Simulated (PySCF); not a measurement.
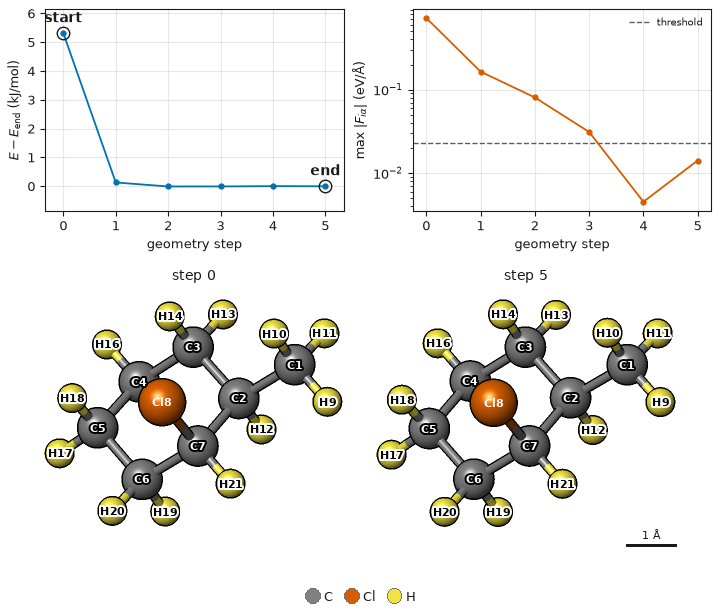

First and last geometry of a relaxation of C₇H₁₃Cl, with the history of the run. Style: ball-and-stick. Shown from a free direction.

The start comes from GFN2-xTB.

Method: PBE0-D3(BJ)/def2-SVP geometry optimisation, gas phase (PySCF 2.14.0, density-fitted response routines). 

**Read the history and describe the run.**

It converged. The energy falls by 5.31 kJ/mol in 5 geometry steps. Largest force component: 0.72 eV/Å at the start, 0.014 eV/Å at the end. The largest move after the best rigid fit is that of an H atom, 0.060 Å. Largest moves by element: H 0.060 Å, Cl 0.045 Å, C 0.027 Å. Near-neighbour distances that change, for instance: C–Cl 1.794 → 1.817 Å, C–H 1.093 → 1.105 Å. Bond angles that change, for instance: C–C–H 106.1° → 104.0°.

Time and hardware: the PBE0-D3(BJ)/def2-SVP geometry optimisation behind this (21 atoms in its input) took 89 s on one thread (processor not recorded).
